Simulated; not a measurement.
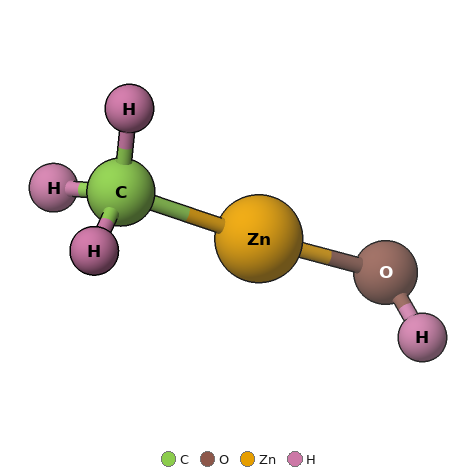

The geometry was computed by an optimisation with PBE-D4/def2-SVP. No frequency run is at hand to confirm it as a minimum. Properties computed with RKS PBE-D4/def2-SVP.

Question: Estimate the dispersion correction.

Answer: −7.8 kJ/mol.

Question: Estimate the dipole moment.

Answer: 1.73 D.

Run time: the run behind this (7 atoms in its input) took 4.3 s (wall time) on 2 threads of AMD EPYC 9R45. The host was shared, so the time is rough. The program was a development build.
